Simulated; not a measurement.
# How fast states decay through BaCaH2I2, part 2 of 3

A new crystal, BaCaH2I2: structure, gap and complex bands. It is built by putting Ca for part of the Ba in the BaHI structure of space group P4/nmm, with the volume rescaled by atomic radii. The parent structure comes from the Materials Project.

PBE DFT, plane waves, PAW files (the session's first sound run).

So far. Step 2 (Cell and atoms at rest): The largest force component on a free atom ends at 0.0051 eV/Å.

The structure was built from a prototype and need not be the compound's stable phase.

**3. The bulk crystal and its band edges**

The energy window and the wavevectors of the next steps follow from the band edges, so these are searched first, off the mesh as well.

input.yaml reads:

```yaml
crystal:
  lattice:
    - [4.2849496986, 0.0, 0.0]
    - [0.0, 4.2849496986, 0.0]
    - [0.0, 0.0, 9.695819957]
  atoms:
    - { symbol: Ca, position: [0.5, 0.0, 0.861983641] }
    - { symbol: Ba, position: [0.0, 0.5, 0.1404993162] }
    - { symbol: H, position: [0.5, 0.5, -0.0153121906] }
    - { symbol: H, position: [0.0, 0.0, -0.0153121906] }
    - { symbol: I, position: [0.0, 0.5, 0.7093550665] }
    - { symbol: I, position: [0.5, 0.0, 0.3187863576] }
kpoints:
  mp_grid: { grid: [6, 6, 4] }
  band_path: { path: [VBM, CBM], npoints: 30 }
scf:
  occupations: { method: fixed }
hamiltonian:
  xc: pbe
output:
  eigenvalues: true
  write_potential: true
  write_density: true
  volumetric_format: npy
```

On the command line:

```
dft run input.yaml --threads 2 --pin off --max-ram 4096MiB --backend cpu --events-out ev --progress --plain --runs-dir out
```

Numbers of over 12 decimals in the logs are rounded to 6 here.

Log:

```text
[...]
Crystal: 6 atoms, lattice volume = 178.023 Å³
Basis set: ecut = 420 eV, 3449 PW (Γ)
Bands: 34, of which v1, the nominal top of the filled ones, is band 28 counted from 1 (27 counted from 0)
Symmetry: 8 space group operations
[...]
k-points: 30 of 144 (time reversal used)
[...]
SCF iter   1: F=—  HF=-22830.753684 eV  |F-HF|=—  |Δ(HF+E_count)|=         —  Δρ=1.11e-3  dr2=2.68e-3  ethr=1.77e-3  ⟨swp⟩=7.0  Hψ=4344  notcnv=0  defer=110
[...]
SCF iter   6: F=-22830.755892 eV  HF=-22830.755892 eV  |F-HF|=2.05e-9  |Δ(HF+E_count)|=   2.69e-7  Δρ=4.49e-6  dr2=5.60e-8  ethr=1.79e-10  ⟨swp⟩=16.7  Hψ=6723  notcnv=0
SCF 1 converged in 6 iterations: F = -22830.755892 eV  dr2 = 5.60e-8
[...]
NSCF: frozen V_eff on 40 k-points
[...]
SCF converged after 6 iterations
Free energy (F): -22830.755892 eV
[...]
Internal energy: -22830.755892 eV  (E = F + TS)
E sigma→0 (E₀):  -22830.755892 eV
Fermi energy:    4.317498 eV
[...]
--- Band table (eV; the first three rows and the last of 30) ---
  k-point 0: bands = [... 24 lower, 3.7146, 3.7463, 3.7998, 3.7998, 7.6552, 8.3382, 8.8789, 8.8789, ... 2 higher]
  k-point 1: bands = [... 24 lower, 3.6965, 3.8191, 3.8191, 4.0701, 7.6428, 8.2619, 8.7629, 8.8774, ... 2 higher]
  k-point 2: bands = [... 24 lower, 3.6828, 3.8339, 3.8339, 4.3175, 7.6306, 8.0917, 8.7499, 8.8759, ... 2 higher]
  k-point 29: bands = [... 24 lower, 2.9865, 3.3146, 3.4325, 3.4325, 7.5761, 8.8383, 8.8680, 9.7149, ... 2 higher]
```

Elapsed: 42 s, on 2 threads of Arm Neoverse V1, shared host; peak memory 0.45 GiB; 84 s of CPU time.

Numbers from this step:

* Fermi energy: 4.317 eV
* gap on the k-mesh: 2.961 eV
* gap on path: 2.961 eV, by band count; negative where bands overlap
* direct gap on path: 3.313 eV
* edge places on path: 0, 1.086 1/A along the path

Electronic bands along the path, in eV, zero at the Fermi level (highest filled level under fixed occupations); v1 is the highest filled band, c1 the lowest empty one:

| point | v4 | v3 | v2 | v1 | c1 | c2 | c3 | c4 |
| --- | --- | --- | --- | --- | --- | --- | --- | --- |
| VBM | -0.63 | -0.48 | -0.48 | 0.00 | 3.31 | 3.77 | 4.43 | 4.56 |
| CBM | -1.32 | -0.98 | -0.82 | -0.82 | 2.96 | 4.07 | 5.12 | 5.74 |

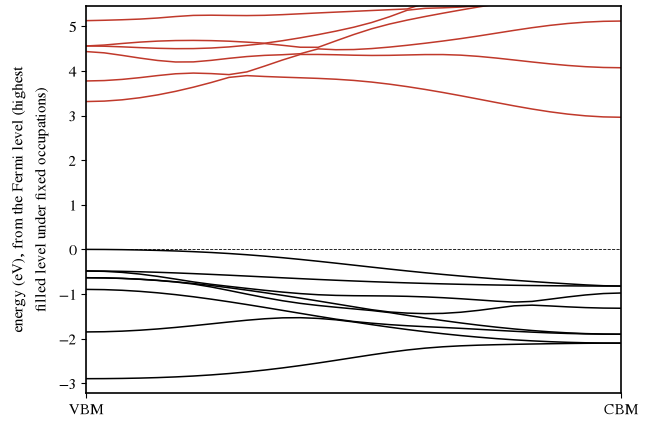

Electronic bands along the path; lines of filled and empty bands in two colours.

The searched edges give 2.96 eV, as on the mesh.

**4. Complex bands**

This step: PBE DFT, plane waves, PAW files; complex bands by layer matching along the plane's normal.

The same crystal is laid in a cell whose first two vectors span the (100) plane (indices of the standard conventional cell, whose axes can be ordered otherwise than in the bulk input). At fixed energy and wavevector in the plane the solver finds all kz, real and complex. A few wavevectors are listed, (0, 0) and (-0.5, 0) in units of the plane's reciprocal vectors; the slowest state needn't be among them.

input.yaml reads:

```yaml
crystal:
  lattice:
    - [4.284949699, 0.0, 0.0]
    - [0.0, 9.695819957, 0.0]
    - [0.0, 0.0, 4.284949699]
  atoms:
    - { symbol: Ca, position: [0.0, 0.861983641, 0.5] }
    - { symbol: Ba, position: [0.5, 0.1404993162, 0.0] }
    - { symbol: H, position: [0.5, 0.9846878094, 0.5] }
    - { symbol: H, position: [0.0, 0.9846878094, 0.0] }
    - { symbol: I, position: [0.5, 0.7093550665, 0.0] }
    - { symbol: I, position: [0.0, 0.3187863576, 0.5] }
kpoints:
  mp_grid: { grid: [6, 4, 6] }
scf:
  occupations: { method: fixed }
hamiltonian:
  xc: pbe
output:
  eigenvalues: true
  transmission:
    leads: [[0, 0]]
    kpoints: [[0.0, 0.0], [-0.5, 0.0]]
    e_range: [-1.0, 3.96]
    de: 0.08
```

Log:

```text
[...]
Crystal: 6 atoms, lattice volume = 178.023 Å³
Basis set: ecut = 420 eV, 3449 PW (Γ)
Bands: 34, of which v1, the nominal top of the filled ones, is band 28 counted from 1 (27 counted from 0)
Symmetry: 8 space group operations
[...]
k-points: 30 of 144 (time reversal used)
[...]
SCF iter   1: F=—  HF=-22830.753692 eV  |F-HF|=—  |Δ(HF+E_count)|=         —  Δρ=1.11e-3  dr2=2.68e-3  ethr=1.77e-3  ⟨swp⟩=7.0  Hψ=4350  notcnv=0  defer=109
[...]
SCF iter   6: F=-22830.755892 eV  HF=-22830.755892 eV  |F-HF|=4.80e-9  |Δ(HF+E_count)|=   2.71e-7  Δρ=4.45e-6  dr2=5.64e-8  ethr=1.79e-10  ⟨swp⟩=16.7  Hψ=6774  notcnv=0
SCF 1 converged in 6 iterations: F = -22830.755892 eV  dr2 = 5.64e-8
[...]
transmission: 6 of 12 steps passed
transmission: 12 of 12 steps passed
SCF converged after 6 iterations
Free energy (F): -22830.755892 eV
[...]
Internal energy: -22830.755892 eV  (E = F + TS)
E sigma→0 (E₀):  -22830.755892 eV
Fermi energy:    4.317497 eV
[...]
--- Band table (eV; the first three rows and the last of 30) ---
  k-point 0: bands = [... 24 lower, 3.7146, 3.7463, 3.7998, 3.7998, 7.6552, 8.3382, 8.8789, 8.8789, ... 2 higher]
  k-point 1: bands = [... 24 lower, 3.6237, 3.7239, 3.7953, 4.0521, 7.9732, 8.1570, 8.6776, 8.6973, ... 2 higher]
  k-point 2: bands = [... 24 lower, 3.5656, 3.7033, 3.8145, 4.0654, 7.9541, 8.3002, 8.5613, 8.9244, ... 2 higher]
  k-point 29: bands = [... 24 lower, 2.9865, 3.3146, 3.4325, 3.4325, 7.5761, 8.8383, 8.8680, 9.7149, ... 2 higher]
--- Transmission ---
  basis      : 367 plane waves across, 6 finite elements along
  points     : 2, as listed
  energies   : 63 from -1.000000 to 3.960000 eV about the Fermi level, 0.080000 eV apart; the leads are filled to 1.480416 eV, and channels, transmission and decay are at 1.480000 eV
  crystal 0  : Ba1H2I2Ca1, at the sites [0, 0], period 4.2849 Å: whole cells are its period
    offset         : up to 0.0000 Å between an atom of the period and one for which it stands
    channels       : 0.000000e0 a spin
    conductance    : none, the energies end too early or step too widely for 300 K: set another output.transmission.e_range or a lower de, or, where they end at an eighth of basis.ecutwfc, a higher one
    slowest decay  : 0.3117 /Å at (0.0000, 0.0000)
```

It took 2.1 min on 2 threads; peak memory 1.4 GiB.

Numbers from this step:

- level to which the leads are filled: 1.480 eV from the Fermi level
- decay constant at the filling level, zone centre: 0.3117 Å⁻¹
- decay constant at the filling level, slowest listed point: 0.3117 Å⁻¹

K parallel (0, 0); values up to 1.5 1/Å, a degenerate pair printed once or twice; energies at which all values exceed this have no row. Im kz of the slowest decaying states against energy, zero at the highest filled level on the SCF mesh:

| energy (eV) | decay 1 (Å⁻¹) | decay 2 (Å⁻¹) | decay 3 (Å⁻¹) | decay 4 (Å⁻¹) |
| --- | --- | --- | --- | --- |
| -1.000 | 0.126 | 0.413 | 0.522 | 0.560 |
| -0.520 | 0.00566 | 0.111 | 0.281 | 0.411 |
| -0.040 | 0.229 | 0.286 | 0.419 | 0.481 |
| 0.520 | 0.282 | 0.346 | 0.403 | 0.594 |
| 1.000 | 0.304 | 0.339 | 0.423 | 0.577 |
| 1.480 | 0.312 | 0.331 | 0.422 | 0.552 |
| 1.960 | 0.301 | 0.322 | 0.408 | 0.521 |
| 2.520 | 0.260 | 0.310 | 0.379 | 0.470 |
| 3.000 | 0.186 | 0.292 | 0.340 | 0.405 |
| 3.480 | 0.264 | 0.266 | 0.283 | 0.409 |

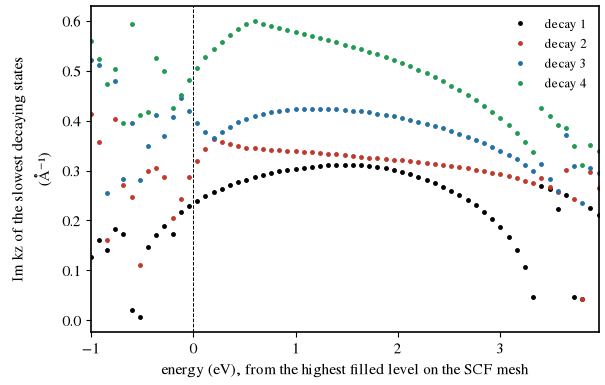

Im kz of the slowest decaying states, plotted against energy.

K parallel (-0.5, 0); values up to 1.5 1/Å, a degenerate pair printed once or twice; energies at which all values exceed this have no row. Im kz of the slowest decaying states against energy, zero at the highest filled level on the SCF mesh:

| energy (eV) | decay 1 (Å⁻¹) | decay 2 (Å⁻¹) | decay 3 (Å⁻¹) | decay 4 (Å⁻¹) |
| --- | --- | --- | --- | --- |
| -1.000 | 0.244 | 0.429 | 0.474 | 0.846 |
| -0.520 | 0.173 | 0.347 | 0.372 | 0.389 |
| -0.040 | 0.211 | 0.305 | 0.404 | 0.423 |
| 0.520 | 0.302 | 0.343 | 0.354 | 0.427 |
| 1.000 | 0.319 | 0.371 | 0.412 | 0.422 |
| 1.480 | 0.331 | 0.376 | 0.383 | 0.459 |
| 1.960 | 0.333 | 0.337 | 0.370 | 0.448 |
| 2.520 | 0.244 | 0.325 | 0.351 | 0.419 |
| 3.000 | 0.306 | 0.322 | 0.371 | 0.376 |
| 3.480 | 0.219 | 0.266 | 0.306 | 0.320 |

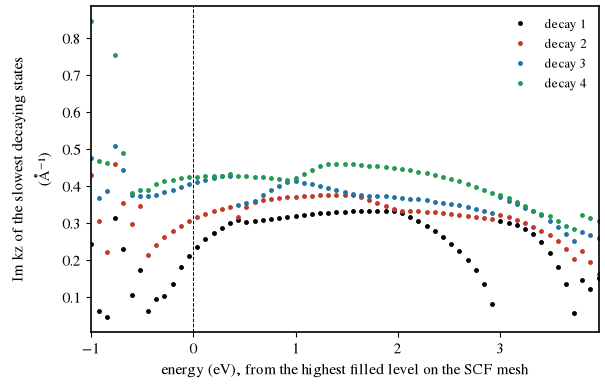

Im kz of the slowest decaying states against energy.

At the listed wavevectors the last open channel is at -0.28 eV and the next at +3.00 eV on the grid. At +1.48 eV, the grid energy nearest the filling level (the middle of the gap on the SCF mesh), the slowest state at the listed wavevectors decays with κ = 0.312 Å⁻¹, its amplitude falling by e over 3.2 Å. Through 1 nm of this crystal that state's transmission falls by exp(−2 × 0.312 Å⁻¹ × 10 Å) = 0.0020.

**5. Band edges at another level**

This step: PBE DFT, plane waves, PAW files, spin-orbit coupling.

The edges again with spin-orbit coupling, at the same atoms.

input.yaml reads:

```yaml
crystal:
  lattice:
    - [4.2849496986, 0.0, 0.0]
    - [0.0, 4.2849496986, 0.0]
    - [0.0, 0.0, 9.695819957]
  atoms:
    - { symbol: Ca, position: [0.5, 0.0, 0.861983641] }
    - { symbol: Ba, position: [0.0, 0.5, 0.1404993162] }
    - { symbol: H, position: [0.5, 0.5, -0.0153121906] }
    - { symbol: H, position: [0.0, 0.0, -0.0153121906] }
    - { symbol: I, position: [0.0, 0.5, 0.7093550665] }
    - { symbol: I, position: [0.5, 0.0, 0.3187863576] }
kpoints:
  mp_grid: { grid: [6, 6, 4] }
  band_path: { path: [VBM, CBM], npoints: 30 }
scf:
  occupations: { method: fixed }
hamiltonian:
  xc: pbe
  pseudopotentials: { kind: paw_fr }
output:
  eigenvalues: true
magnetization:
  noncollinear: true
  spin_orbit: true
```

Log:

```text
[...]
non-collinear run that drives no moment, with spin-orbit: no starting moment large enough to seed its density (crystal.atoms[].spin), no starting occupations that ask for one, no magnetisation constraint and no magnetic field, so the semilocal B_xc is pinned to zero
Crystal: 6 atoms, lattice volume = 178.023 Å³
Basis set: ecut = 420 eV, 3449 PW (Γ)
Bands: 68, of which v1, the nominal top of the filled ones, is band 56 counted from 1 (55 counted from 0)
Symmetry: 8 space group operations + 8 with time reversal
[...]
k-points: 30 of 144 (time reversal used)
Projection manifold: j_resolved (fully-relativistic pseudo-atomic orbitals)
[...]
SCF iter   1: F=—  HF=-22864.877838 eV  |F-HF|=—  |Δ(HF+E_count)|=         —  Δρ=1.29e-1  dr2=2.35e2  dr2_m=0.00e0 (ungated)  ethr=3.10e-3  |M|=0.00e0 ∫|m|=0.00e0 μB  |m|>n=0.0e0 m-floor=0.0e0 τ_xc=0.0e0  β_m=0.30  ⟨swp⟩=12.5  Hψ=13353  notcnv=0  defer=270
[...]
spin=Noncollinear: Resta preconditioning applied to the charge; magnetization (m_x, m_y, m_z) channels mix plain (no charge-response kernel on spin).
SCF iter   2: F=—  HF=-22843.172794 eV  |F-HF|=—  |Δ(HF+E_count)|=    2.17e1  Δρ=3.10e-2  dr2=6.84e0  dr2_m=0.00e0 (ungated)  ethr=3.10e-3  |M|=0.00e0 ∫|m|=0.00e0 μB  |m|>n=0.0e0 m-floor=0.0e0 τ_xc=0.0e0  β_m=0.32  ⟨swp⟩=8.0  Hψ=9571  notcnv=0  defer=229
[...]
SCF iter  11: F=-22841.625635 eV  HF=-22841.625635 eV  |F-HF|=1.78e-8  |Δ(HF+E_count)|=   1.65e-8  Δρ=4.26e-6  dr2=4.25e-8  dr2_m=0.00e0 (ungated)  ethr=1.79e-10  |M|=0.00e0 ∫|m|=0.00e0 μB  |m|>n=0.0e0 m-floor=0.0e0 τ_xc=0.0e0  ⟨swp⟩=22.5  Hψ=14971  notcnv=0
SCF 1 converged in 11 iterations: F = -22841.625635 eV  dr2 = 4.25e-8
[...]
SCF converged after 11 iterations
Magnetization: |M| = 0.0000 μB,  M = (+0.0000, +0.0000, +0.0000) μB
Absolute magnetization: 0.0000 μB (∫|m|)
  site 0: m = (+0.0000, +0.0000, +0.0000) μB, |m| = 0.0000 μB  (R = 1.01 Å)
  site 1: m = (+0.0000, +0.0000, +0.0000) μB, |m| = 0.0000 μB  (R = 1.08 Å)
  site 2: m = (+0.0000, +0.0000, +0.0000) μB, |m| = 0.0000 μB  (R = 1.01 Å)
  site 3: m = (+0.0000, +0.0000, +0.0000) μB, |m| = 0.0000 μB  (R = 1.01 Å)
  site 4: m = (+0.0000, +0.0000, +0.0000) μB, |m| = 0.0000 μB  (R = 1.39 Å)
  site 5: m = (+0.0000, +0.0000, +0.0000) μB, |m| = 0.0000 μB  (R = 1.44 Å)
Free energy (F): -22841.625635 eV
[...]
Internal energy: -22841.625635 eV  (E = F + TS)
E sigma→0 (E₀):  -22841.625635 eV
Fermi energy:    4.490379 eV
[...]
--- Band table (eV; the first three rows and the last of 30) ---
  k-point 0: bands = [... 52 lower, 4.0328, 4.0328, 4.1230, 4.1230, 7.6571, 7.6571, 8.3431, 8.3431, ... 8 higher]
  k-point 1: bands = [... 52 lower, 4.1451, 4.1451, 4.2641, 4.2641, 7.6446, 7.6446, 8.2673, 8.2673, ... 8 higher]
  k-point 2: bands = [... 52 lower, 4.1618, 4.1618, 4.4904, 4.4904, 7.6324, 7.6324, 8.0957, 8.0957, ... 8 higher]
  k-point 29: bands = [... 52 lower, 3.5020, 3.5020, 3.5170, 3.5170, 7.5777, 7.5777, 8.8367, 8.8367, ... 8 higher]
```

It took 5.4 min on 2 threads; peak memory 1.2 GiB; 11 min of CPU time.

This step gave:

| Property | Result |
| --- | --- |
| free energy | -22841.6256 eV |
| Fermi energy | 4.490 eV |
| gap on the k-mesh | 2.789 eV |
| gap on path | 2.789 eV, by band count; negative where bands overlap |
| direct gap on path | 3.144 eV |
| edge places on path | 0, 1.094 1/A along the path |

Electronic bands along the path, in eV, zero at the Fermi level (highest filled level under fixed occupations); v1 is the highest filled band, c1 the lowest empty one:

| point | v4 | v3 | v2 | v1 | c1 | c2 | c3 | c4 |
| --- | --- | --- | --- | --- | --- | --- | --- | --- |
| VBM | -0.33 | -0.33 | 0.00 | 0.00 | 3.14 | 3.14 | 3.61 | 3.61 |
| CBM | -0.92 | -0.92 | -0.90 | -0.90 | 2.79 | 2.79 | 3.90 | 3.90 |

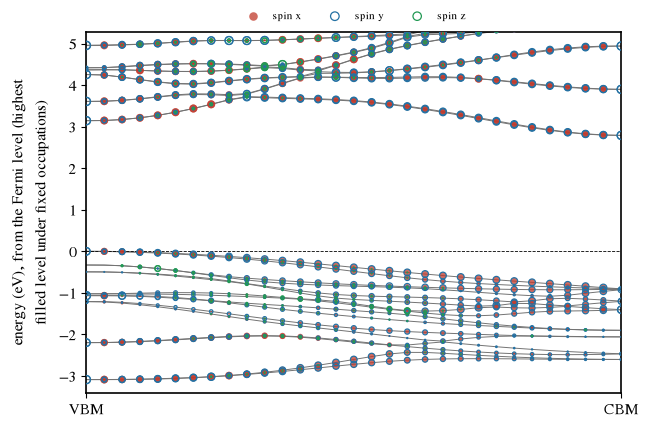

Electronic bands along the path; dots are coloured as in the legend, and their area grows with the weight.

The searched edges give 2.79 eV, as on the mesh.

For the gap on the k-mesh, step 3 gave 2.96 eV; this run, with PBE spin-orbit, gives 2.79 eV.

(Part 2 of 3 ends here.)

[Logs are printed without paths, hosts, clocks, repeated set-up lines and the standing remarks that a program may print on its own settings, such as how far it seeks lower states.]

[Hosts, paths, dates, database ids (printed as entryN), source tags and the programs' standing remarks are cut or masked in the printed files.]

[New means built here by substitution; the compound itself may be known and measured.]
